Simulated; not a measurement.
# BP/GaN: band offsets and transmission through a thin layer, part 4 of 5

Aim: the band alignment of BP/GaN and what a thin layer of the second crystal passes. The lead is BP zinc blende(111) and the layer set into it GaN zinc blende(111), on a common net of side 3.217 Å (+0.0 % and +0.0 % against typed lattice constants near PBE's). Layer spacings come from each crystal relaxed along the normal on that net, and the joins take bond lengths estimated from both crystals. The first steps treat the bulk crystals alone. r2SCAN has lattice constants of its own, so the true strain differs.

r2SCAN DFT, plane waves, PAW files (the session's first sound run).

So far. Step 9 (Transmission through the layer, stack BP 14 / GaN 12 …): At the listed wavevectors the lead's channels close after -0.06 eV and open again at +1.38 eV (grid energies). At +1.58 eV, 0.2 eV over the upper of these grid energies, the mean transmission is 0.0019, and at -0.26 eV it is 0.0045. In the worse lead the potential repeats within 28 meV, which the program flags as too much for a lead, so a field runs through the lead, as a polar stacking gives, or the lead is short.

## Step 12: The alignment as a diagram

This step: Band alignment, r2SCAN DFT, plane waves, PAW files.

No new run: the edges on one scale.

The band alignment (eV, zero at the valence edge of the left side):

```csv
,conduction bottom,valence top
BP (r2SCAN),1.40,0.00
GaN (r2SCAN),0.30,-1.68
```

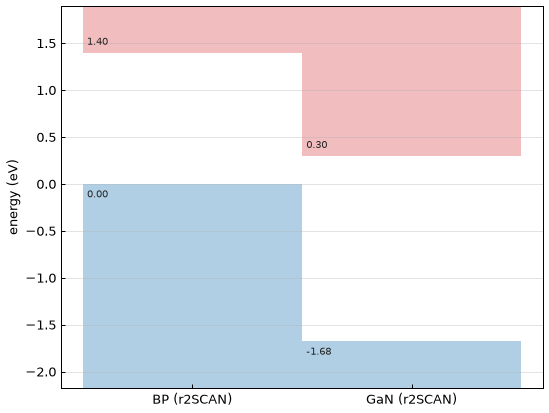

Band alignment. Shaded: valence and conduction bands.

## Step 13: Relaxing the interfaces

This step: r2SCAN DFT, plane waves, PAW files.

The stack is relaxed at a fixed cell, since the spacings at the joins were only estimated. The total length stays as laid. The atoms in the middle of the lead are held.

input.yaml reads:

```yaml
crystal:
  lattice:
    - [3.217, 0.0, 0.0]
    - [-1.6085, 2.786003724, 0.0]
    - [1.6085, -0.928667908, 33.829786261]
  atoms:
    - { symbol: P, position: [0.0, 0.0, 0.0] }
    - { symbol: B, position: [0.3269002136, 0.6730997864, 0.0192993592] }
    - { symbol: P, position: [0.3075398523, 0.6924601477, 0.0773804431] }
    - { symbol: B, position: [0.6344400659, 0.3655599341, 0.0966798023] }
    - { symbol: P, position: [0.6150797046, 0.3849202954, 0.1547608861] }
    - { symbol: B, position: [-0.0580200818, 0.0580200818, 0.1740602454] }
    - { symbol: P, position: [-0.0773804431, 0.0773804431, 0.2321413292] }
    - { symbol: B, position: [0.2495197705, 0.7504802295, 0.2514406884] }
    - { symbol: P, position: [0.2301594092, 0.7698405908, 0.3095217723] }
    - { symbol: B, position: [0.5570596228, 0.4429403772, 0.3288211315] }
    - { symbol: P, position: [0.5376992616, 0.4623007384, 0.3869022153] }
    - { symbol: B, position: [-0.1354005249, 0.1354005249, 0.4062015746] }
    - { symbol: P, position: [-0.1547608861, 0.1547608861, 0.4642826584] }
    - { symbol: B, position: [0.1721393275, 0.8278606725, 0.4835820176] }
    - { symbol: "N", position: [0.1564980796, 0.8435019204, 0.5305057613] }
    - { symbol: Ga, position: [0.4835817912, 0.5164182088, 0.5492546264] }
    - { symbol: "N", position: [0.4643682519, 0.5356317481, 0.6068952444] }
    - { symbol: Ga, position: [-0.2085480365, 0.2085480365, 0.6256441095] }
    - { symbol: "N", position: [-0.2277615758, 0.2277615758, 0.6832847275] }
    - { symbol: Ga, position: [0.0993221358, 0.9006778642, 0.7020335926] }
    - { symbol: "N", position: [0.0801085965, 0.9198914035, 0.7596742106] }
    - { symbol: Ga, position: [0.4071923081, 0.5928076919, 0.7784230757] }
    - { symbol: "N", position: [0.3879787688, 0.6120212312, 0.8360636937] }
    - { symbol: Ga, position: [-0.2849375196, 0.2849375196, 0.8548125588] }
    - { symbol: "N", position: [-0.3041510589, 0.3041510589, 0.9124531768] }
    - { symbol: Ga, position: [0.0229326527, 0.9770673473, 0.9312020419] }
kpoints:
  mp_grid: { grid: [12, 12, 1] }
scf:
  occupations: { method: fixed }
  max_iter: 120
hamiltonian:
  xc: r2scan
relax:
  f_tol: 0.03
  max_steps: 40
  constraints: [{ sites: [2, 3, 4, 5, 6, 7, 8, 9, 10, 11] }]
output:
  forces: true
```

Run with:

```bash
dft run input.yaml --threads 4 --pin off --max-ram 10240MiB --backend cpu --events-out ev --progress --plain --runs-dir out
```

Numbers of over 12 decimals in the logs are rounded to 6 here.

The program printed:

```text
[...]
Crystal: 26 atoms, lattice volume = 303.202 Å³
Basis set: ecut = 500 eV, 7659 PW (Γ), exchange–correlation on 96×96×1000 points (64 copies of the dense FFT grid, shifted against one another)
Bands: 108, of which v1, the nominal top of the filled ones, is band 82 counted from 1 (81 counted from 0)
Symmetry: 2 space group operations
k-points: 43 of 144 (time reversal used)
[...]
SCF iter   1: F=—  HF=-31474.392396 eV  |F-HF|=—  |Δ(HF+E_count)|=         —  Δρ=9.35e-3  dr2=3.47e-1  dr2_τ=1.46e0  ethr=1.77e-3  ⟨swp⟩=5.8  Hψ=15756  notcnv=0  defer=1022
[...]
SCF iter   6: F=-31474.780083 eV  HF=-31474.780085 eV  |F-HF|=1.84e-6  |Δ(HF+E_count)|=   2.51e-5  Δρ=6.55e-5  dr2=1.04e-5  dr2_τ=1.44e-6  ethr=1.37e-8  ⟨swp⟩=4.9  Hψ=15503  notcnv=0
SCF 1 converged in 6 iterations: F = -31474.780083 eV  dr2 = 1.04e-5
[...]
relax step   1: F+E_penalty+E_count = -31474.78008331 eV  Δ(F+E_penalty+E_count) = +0.000e0 eV  max|allowed force component| = 9.554e-1 eV/Å  Δτ_max = 0.0000 Å  (6 SCF iters, dr2 threshold 2.25e-5 eV, accepted)
[...]
SCF iter   5: F=-31474.810852 eV  HF=-31474.810851 eV  |F-HF|=2.97e-7  |Δ(HF+E_count)|=   9.14e-6  Δρ=7.08e-5  dr2=1.11e-5  dr2_τ=8.98e-7  ethr=3.48e-8  ⟨swp⟩=3.0  Hψ=16173  notcnv=0
SCF 2 converged in 5 iterations: F = -31474.810852 eV  dr2 = 1.11e-5
relax step   2: F+E_penalty+E_count = -31474.81085171 eV  Δ(F+E_penalty+E_count) = -3.077e-2 eV  max|allowed force component| = 1.752e-1 eV/Å  Δτ_max = 0.0511 Å  (5 SCF iters, dr2 threshold 5.71e-5 eV, accepted)
SCF iter   1: F=—  HF=-31474.806943 eV  |F-HF|=—  |Δ(HF+E_count)|=         —  Δρ=1.98e-3  dr2=4.53e-3  dr2_τ=2.15e-2  ethr=2.96e-5  ⟨swp⟩=3.3  Hψ=8942  notcnv=0  defer=774
[...]
SCF iter   5: F=-31474.813022 eV  HF=-31474.813023 eV  |F-HF|=4.04e-7  |Δ(HF+E_count)|=   9.76e-7  Δρ=2.27e-5  dr2=1.36e-6  dr2_τ=7.77e-8  ethr=1.17e-9  ⟨swp⟩=3.1  Hψ=16629  notcnv=0
SCF 3 converged in 5 iterations: F = -31474.813022 eV  dr2 = 1.36e-6
relax step   3: F+E_penalty+E_count = -31474.81302222 eV  Δ(F+E_penalty+E_count) = -2.171e-3 eV  max|allowed force component| = 1.255e-1 eV/Å  Δτ_max = 0.0147 Å  (5 SCF iters, dr2 threshold 1.92e-6 eV, accepted)
[...]
relax step   4: F+E_penalty+E_count = -31474.81366942 eV  Δ(F+E_penalty+E_count) = -6.472e-4 eV  max|allowed force component| = 3.630e-2 eV/Å  Δτ_max = 0.0083 Å  (5 SCF iters, dr2 threshold 9.84e-7 eV, accepted)
SCF iter   1: F=—  HF=-31474.813741 eV  |F-HF|=—  |Δ(HF+E_count)|=         —  Δρ=1.21e-4  dr2=2.75e-5  dr2_τ=9.50e-5  ethr=1.23e-7  ⟨swp⟩=2.0  Hψ=8682  notcnv=0  defer=774
[...]
SCF iter   4: F=-31474.813703 eV  HF=-31474.813703 eV  |F-HF|=4.63e-9  |Δ(HF+E_count)|=   1.65e-8  Δρ=5.27e-6  dr2=7.04e-8  dr2_τ=9.50e-9  ethr=6.10e-11  ⟨swp⟩=3.1  Hψ=16839  notcnv=0
SCF 5 converged in 4 iterations: F = -31474.813703 eV  dr2 = 7.04e-8
relax step   5: F+E_penalty+E_count = -31474.81370253 eV  Δ(F+E_penalty+E_count) = -3.311e-5 eV  max|allowed force component| = 3.841e-3 eV/Å  Δτ_max = 0.0011 Å  (4 SCF iters, accepted)
[...]
SCF iter   2: F=-31474.813703 eV  HF=-31474.813703 eV  |F-HF|=7.30e-9  |Δ(HF+E_count)|=   9.99e-9  Δρ=2.96e-6  dr2=2.31e-8  dr2_τ=1.03e-9  ethr=4.29e-11  ⟨swp⟩=4.0  Hψ=12763  notcnv=0
SCF 6 converged in 2 iterations: F = -31474.813703 eV  dr2 = 2.31e-8
SCF converged after 2 iterations
Free energy (F): -31474.813703 eV
[...]
Internal energy: -31474.813703 eV  (E = F + TS)
E sigma→0 (E₀):  -31474.813703 eV
Fermi energy:    10.235419 eV
[...]
--- Forces (eV/Å), atoms counted from 1 ---
  atom   1  P     -0.00000029     0.00000017     0.00076966
  atom   2  B      0.00000026    -0.00000015    -0.00013147
  atom   3  P     -0.00000223     0.00000129     0.12944828
  atom   4  B      0.00000285    -0.00000164    -0.00594923
  atom   5  P      0.00000234    -0.00000135     0.00411674
  atom   6  B     -0.00000239     0.00000138    -0.00482283
  atom   7  P      0.00000085    -0.00000049     0.00373177
  atom   8  B     -0.00000088     0.00000051    -0.00326728
  atom   9  P     -0.00000045     0.00000026     0.00438179
  atom  10  B      0.00000287    -0.00000166    -0.00113177
  atom  11  P      0.00000272    -0.00000157    -0.01886623
  atom  12  B      0.00001189    -0.00000686    -0.10720443
  atom  13  P     -0.00000409     0.00000236     0.00115826
  atom  14  B      0.00000363    -0.00000210     0.00126731
  atom  15  N     -0.00000119     0.00000068    -0.00281055
  atom  16  Ga     0.00000152    -0.00000088     0.00198511
  atom  17  N     -0.00000098     0.00000057    -0.00120610
  atom  18  Ga     0.00000077    -0.00000044    -0.00050831
  atom  19  N      0.00000028    -0.00000016     0.00096161
  atom  20  Ga     0.00000051    -0.00000029    -0.00169183
  atom  21  N     -0.00000079     0.00000046     0.00180530
  atom  22  Ga     0.00000028    -0.00000016    -0.00186347
  atom  23  N     -0.00000088     0.00000051     0.00184320
  atom  24  Ga    -0.00000024     0.00000014    -0.00288890
  atom  25  N      0.00000003    -0.00000002     0.00382360
  atom  26  Ga     0.00000005    -0.00000003    -0.00259043
  max |Σ_I F_I| component: 3.60e-4 eV/Å
--- Relaxed structure (5 steps of the walk, 5 accepted, 0 SCFs on fresh bases) ---
  F+E_penalty+E_count = -31474.81370253 eV   max|allowed force component| = 3.841e-3 eV/Å
  atoms:
    - { symbol: P, position: [-0.000135202, 0.000135202, 0.000405745] }
    - { symbol: B, position: [0.326845, 0.673155, 0.019466] }
    - { symbol: P, position: [0.3075398523, 0.692460, 0.0773804431] }
    - { symbol: B, position: [0.6344400659, 0.3655599341, 0.0966798023] }
    - { symbol: P, position: [0.615080, 0.384920, 0.154761] }
    - { symbol: B, position: [-0.058020, 0.058020, 0.174060] }
    - { symbol: P, position: [-0.077380, 0.077380, 0.232141] }
    - { symbol: B, position: [0.249520, 0.750480, 0.251441] }
    - { symbol: P, position: [0.230159, 0.769841, 0.309522] }
    - { symbol: B, position: [0.557060, 0.442940, 0.328821] }
    - { symbol: P, position: [0.537699, 0.462301, 0.386902] }
    - { symbol: B, position: [-0.135401, 0.135401, 0.406202] }
    - { symbol: P, position: [-0.154641, 0.154641, 0.463927] }
    - { symbol: B, position: [0.171716, 0.828284, 0.484855] }
    - { symbol: N, position: [0.156175, 0.843825, 0.531482] }
    - { symbol: Ga, position: [0.483268, 0.516732, 0.550203] }
    - { symbol: N, position: [0.464153, 0.535847, 0.607548] }
    - { symbol: Ga, position: [-0.208744, 0.208744, 0.626240] }
    - { symbol: N, position: [-0.227854, 0.227854, 0.683570] }
    - { symbol: Ga, position: [0.099259, 0.900741, 0.702233] }
    - { symbol: N, position: [0.080147, 0.919853, 0.759567] }
    - { symbol: Ga, position: [0.407260, 0.592740, 0.778226] }
    - { symbol: N, position: [0.388142, 0.611858, 0.835579] }
    - { symbol: Ga, position: [-0.284738, 0.284738, 0.854220] }
    - { symbol: N, position: [-0.303868, 0.303868, 0.911606] }
    - { symbol: Ga, position: [0.023106, 0.976894, 0.930683] }
```

Run time: 4.8 min. Hardware: 4 threads of Arm Neoverse V2, shared host; peak memory 2.1 GiB; 19 min of CPU time.

The steps of the relaxation:

```csv
step,energy less that of the first step (eV),largest force component (eV/Å)
1,0.0000,0.9554
2,-0.0308,0.1752
3,-0.0329,0.1255
4,-0.0336,0.0363
5,-0.0336,0.0038
```

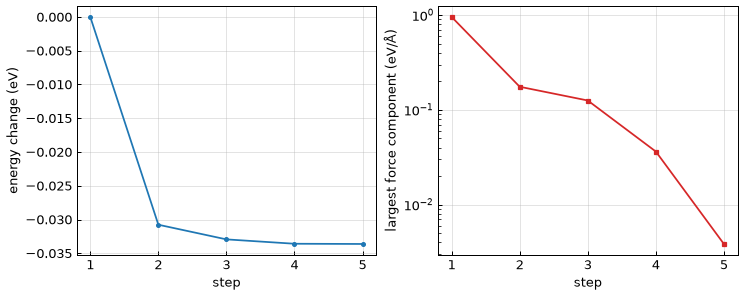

Energy and largest force along the relaxation.

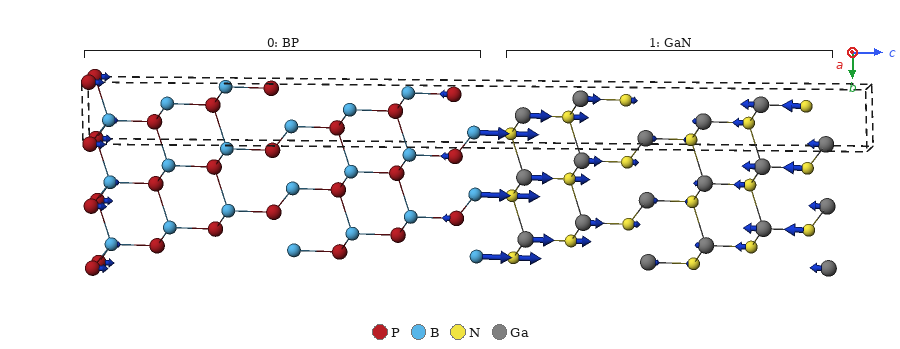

Displacements in the relaxation, exaggerated; the longest in the cell stands for 0.04 Å. Bonds to atoms that aren't drawn are left out. 1×3×1 cells are drawn. Some periodic images of atoms are drawn too.

The atoms that moved most (Å):

```csv
atom,dx,dy,dz,length
B14,0.000,0.000,0.043,0.043
N15,0.000,0.000,0.033,0.033
Ga16,0.000,0.000,0.032,0.032
N25,0.000,0.000,-0.029,0.029
N17,0.000,0.000,0.022,0.022
Ga18,0.000,0.000,0.020,0.020
Ga24,0.000,0.000,-0.020,0.020
Ga26,0.000,0.000,-0.018,0.018
```

The relaxed structure:

```cif
data_structure
_symmetry_space_group_name_H-M 'P 1'
_symmetry_Int_Tables_number 1
_cell_length_a 3.2170
_cell_length_b 3.2170
_cell_length_c 33.8807
_cell_angle_alpha 92.721
_cell_angle_beta 87.279
_cell_angle_gamma 120.000
_cell_volume 303.20
loop_
_atom_site_label
_atom_site_type_symbol
_atom_site_fract_x
_atom_site_fract_y
_atom_site_fract_z
_atom_site_occupancy
P1 P 0.99986 0.00014 0.00041 1
B2 B 0.32684 0.67316 0.01947 1
P3 P 0.30754 0.69246 0.07738 1
B4 B 0.63444 0.36556 0.09668 1
P5 P 0.61508 0.38492 0.15476 1
B6 B 0.94198 0.05802 0.17406 1
P7 P 0.92262 0.07738 0.23214 1
B8 B 0.24952 0.75048 0.25144 1
P9 P 0.23016 0.76984 0.30952 1
B10 B 0.55706 0.44294 0.32882 1
P11 P 0.53770 0.46230 0.38690 1
B12 B 0.86460 0.13540 0.40620 1
P13 P 0.84536 0.15464 0.46393 1
B14 B 0.17172 0.82828 0.48486 1
N15 N 0.15617 0.84383 0.53148 1
Ga16 Ga 0.48327 0.51673 0.55020 1
N17 N 0.46415 0.53585 0.60755 1
Ga18 Ga 0.79126 0.20874 0.62624 1
N19 N 0.77215 0.22785 0.68357 1
Ga20 Ga 0.09926 0.90074 0.70223 1
N21 N 0.08015 0.91985 0.75957 1
Ga22 Ga 0.40726 0.59274 0.77823 1
N23 N 0.38814 0.61186 0.83558 1
Ga24 Ga 0.71526 0.28474 0.85422 1
N25 N 0.69613 0.30387 0.91161 1
Ga26 Ga 0.02311 0.97689 0.93068 1
```

This step gave:

```yaml
free_energy: -31474.8137 eV
fermi_energy: 10.24 eV
```

The largest force component on a free atom ends at 0.0038 eV/Å.

## Step 14: T(E) with relaxed joins, stack BP 14 / GaN 12, barrier thickness 15.88 Å

This step: r2SCAN DFT, plane waves, PAW files; ballistic transmission by layer matching, the first crystal as both leads.

T(E) again on the relaxed positions.

input.yaml reads:

```yaml
crystal:
  lattice:
    - [3.217, 0.0, 0.0]
    - [-1.6085, 2.786003724, 0.0]
    - [1.6085, -0.928667908, 33.829786261]
  atoms:
    - { symbol: P, position: [-0.0001352019, 0.0001352019, 0.0004057452] }
    - { symbol: B, position: [0.3268447995, 0.6731552005, 0.0194656762] }
    - { symbol: P, position: [0.3075398523, 0.6924601477, 0.0773804431] }
    - { symbol: B, position: [0.6344400659, 0.3655599341, 0.0966798023] }
    - { symbol: P, position: [0.6150797046, 0.3849202954, 0.1547608861] }
    - { symbol: B, position: [-0.0580200818, 0.0580200818, 0.1740602454] }
    - { symbol: P, position: [-0.0773804431, 0.0773804431, 0.2321413292] }
    - { symbol: B, position: [0.2495197705, 0.7504802295, 0.2514406884] }
    - { symbol: P, position: [0.2301594092, 0.7698405908, 0.3095217723] }
    - { symbol: B, position: [0.5570596228, 0.4429403772, 0.3288211315] }
    - { symbol: P, position: [0.5376992616, 0.4623007384, 0.3869022153] }
    - { symbol: B, position: [-0.1354005249, 0.1354005249, 0.4062015746] }
    - { symbol: P, position: [-0.1546414519, 0.1546414519, 0.4639273824] }
    - { symbol: B, position: [0.171716098, 0.828283902, 0.4848554142] }
    - { symbol: "N", position: [0.1561747576, 0.8438252424, 0.531481975] }
    - { symbol: Ga, position: [0.4832675773, 0.5167324227, 0.5502033338] }
    - { symbol: "N", position: [0.4641529782, 0.5358470218, 0.6075478059] }
    - { symbol: Ga, position: [-0.2087444551, 0.2087444551, 0.6262401608] }
    - { symbol: "N", position: [-0.227853539, 0.227853539, 0.6835695927] }
    - { symbol: Ga, position: [0.0992586847, 0.9007413153, 0.7022325123] }
    - { symbol: "N", position: [0.0801468593, 0.9198531407, 0.7595665151] }
    - { symbol: Ga, position: [0.4072602007, 0.5927397993, 0.778226237] }
    - { symbol: "N", position: [0.3881423663, 0.6118576337, 0.8355793635] }
    - { symbol: Ga, position: [-0.2847379237, 0.2847379237, 0.8542196284] }
    - { symbol: "N", position: [-0.3038679827, 0.3038679827, 0.9116060786] }
    - { symbol: Ga, position: [0.0231061941, 0.9768938059, 0.9306833122] }
kpoints:
  mp_grid: { grid: [12, 12, 1] }
scf:
  occupations: { method: fixed }
  max_iter: 120
hamiltonian:
  xc: r2scan
output:
  eigenvalues: true
  dos: null
  transmission:
    leads: [[6, 8]]
    kpoints: [[0.0, 0.0], [0.0, 0.4141]]
    e_range: [-1.5, 3.4]
    de: 0.06
  write_potential: true
  write_density: true
  volumetric_format: npy
checkpoint:
  write: relaxed.run
  compress: false
  write_wavefunctions: false
```

The program printed:

```text
Warning: the atoms were moved onto the symmetric positions of the space group found under crystal.symmetry.tolerance 1.0e-5 (fractional; no operation is sought that the atoms, as they stand in a round, miss by more than twice it, and no atom is moved by as much as it), and the run uses the moved positions. Before a round's move an operation carried an atom to 1.89e-5 Å from where it should land, the largest such dist [...]
[...]
Crystal: 26 atoms, lattice volume = 303.202 Å³
Basis set: ecut = 500 eV, 7659 PW (Γ), exchange–correlation on 96×96×1000 points (64 copies of the dense FFT grid, shifted against one another)
Bands: 108, of which v1, the nominal top of the filled ones, is band 82 counted from 1 (81 counted from 0)
Symmetry: 2 space group operations
k-points: 43 of 144 (time reversal used)
[...]
SCF iter   1: F=—  HF=-31474.430509 eV  |F-HF|=—  |Δ(HF+E_count)|=         —  Δρ=9.36e-3  dr2=3.87e-1  dr2_τ=1.46e0  ethr=1.77e-3  ⟨swp⟩=5.8  Hψ=15904  notcnv=0  defer=1011
[...]
SCF iter   9: F=-31474.813703 eV  HF=-31474.813703 eV  |F-HF|=5.13e-9  |Δ(HF+E_count)|=   6.90e-9  Δρ=2.42e-6  dr2=1.21e-8  dr2_τ=7.77e-10  ethr=5.36e-11  ⟨swp⟩=3.0  Hψ=9926  notcnv=0
SCF 1 converged in 9 iterations: F = -31474.813703 eV  dr2 = 1.21e-8
[...]
transmission: 12 of 96 steps passed
transmission: 20 of 96 steps passed
[...]
transmission: 96 of 96 steps passed
SCF converged after 9 iterations
Free energy (F): -31474.813703 eV
[...]
Internal energy: -31474.813703 eV  (E = F + TS)
E sigma→0 (E₀):  -31474.813703 eV
Fermi energy:    10.235466 eV
[...]
--- Band table (eV; the first three rows and the last of 43) ---
  k-point 0: bands = [... 78 lower, 9.7531, 9.7531, 10.2355, 10.2355, 10.7651, 11.5835, 12.1325, 12.6103, ... 22 higher]
  k-point 1: bands = [... 78 lower, 9.4852, 9.5994, 9.6336, 10.0681, 11.2216, 11.8862, 12.4561, 12.9318, ... 22 higher]
  k-point 2: bands = [... 78 lower, 8.7304, 9.1817, 9.2518, 9.6459, 12.0682, 12.4782, 12.6959, 13.0090, ... 22 higher]
  k-point 42: bands = [... 78 lower, 7.5277, 7.8654, 7.9585, 8.3643, 11.5874, 11.8357, 11.8812, 12.1500, ... 22 higher]
--- Transmission ---
  basis      : 91 plane waves across, 48 finite elements along
  points     : 2, as listed
[...]
channels       : 0.000000e0 a spin
[...]
slowest decay  : 0.1152 /Å at (0.0000, 0.0000)
  junction   : crystal 0 to crystal 0, 9.82 to 41.03 Å
    transmission   : 0.000000e0 a spin
[...]
```

It took 2 min on 4 threads; peak memory 2.3 GiB; 8.1 min of CPU time.

Numbers from this step:

```yaml
gap_on_the_k_mesh: 0.5296 eV
potential_step_in_the_lower_lead: 38.7 meV
```

One spin. The transmission, mean over the listed wavevectors by energy, zero at the highest filled level on the SCF mesh:

```csv
energy (eV),"transmission, mean over the listed wavevectors"
-1.5000,0.0218
-1.2600,0.0159
-1.0200,0.0119
-0.7800,0.00834
-0.4800,0.00418
-0.2400,6.3e-4
0.0000,0
0.2400,0
0.4800,0
0.7200,0
1.0200,0
1.2600,2.7e-4
1.5000,0.00152
1.7400,0.00453
1.9800,0.295
2.2200,0.271
2.4600,0.483
2.5200,0.464
2.7600,0.339
3.0000,0.338
3.1800,0.447
3.2400,0.427
```

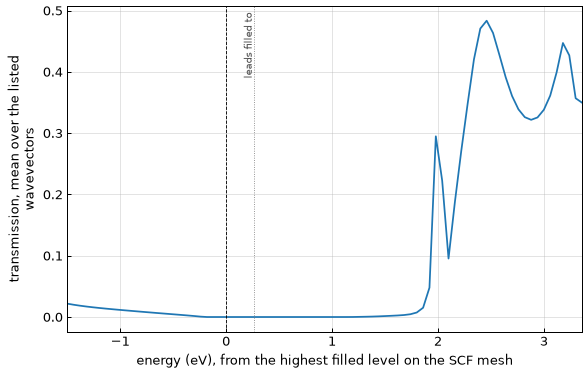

Transmission, mean over the listed wavevectors, plotted against energy.

At the listed wavevectors the lead's channels close after -0.24 eV and open again at +1.20 eV (grid energies). At +1.40 eV, 0.2 eV over the upper of these grid energies, the mean transmission is 8.5e-4, and at -0.44 eV it is 0.0036. In the worse lead the potential repeats within 39 meV, which the program flags as too much for a lead, so a field runs through the lead, as a polar stacking gives, or the lead is short.

## Step 15: Band offsets on the relaxed joins

This step: Band offsets by the line-up of averaged potentials, r2SCAN DFT, plane waves, PAW files.

The spacings at the joins set the interface dipole, so the alignment is repeated on the relaxed stack.

align.yaml reads:

```yaml
offset:
  left: { bulk: { run: BP.run }, window: [5.701, 10.937], period: 2.6178 }
  right: { bulk: { run: GaN.run }, window: [22.658, 27.827], period: 2.5842 }
  interface: { run: relaxed.run, axis: 3 }
```

Run with:

```bash
dft align-bands align.yaml -- --threads 4 --pin off
```

The program printed:

```text
valence offset -1.760 eV, conduction offset -1.183 eV (right less left)
[...]
line-up +1.5175 eV
[...]
```

It took 0.11 s on 4 threads.

Numbers from this step:

```
valence-band offset                            : -1.760 eV
conduction-band offset                         : -1.183 eV
line-up of the mean potentials                 : 1.518 eV
climb of the potential across the left window  : 0.07535 eV
climb of the potential across the right window : 0.1091 eV
```

The valence offset is -1.76 eV. The program warns that the averaged potential varies by up to 0.12 eV inside a window, over its limit of 0.03 eV, so these middles are not quite bulk-like. By hand: the valence edge lies +7.324 eV from the mean potential in the first crystal and +4.047 eV in the second, and the means differ by +1.518 eV across the join, so the offset is (+4.047) − (+7.324) + (+1.518) = -1.760 eV.

(Part 4 of 5 ends here.)

[Logs are printed without paths, hosts, clocks, repeated set-up lines and the standing remarks that a program may print on its own settings, such as how far it seeks lower states.]

[Hosts, paths, dates, database ids (printed as entryN), source tags and the programs' standing remarks are cut or masked in the printed files.]
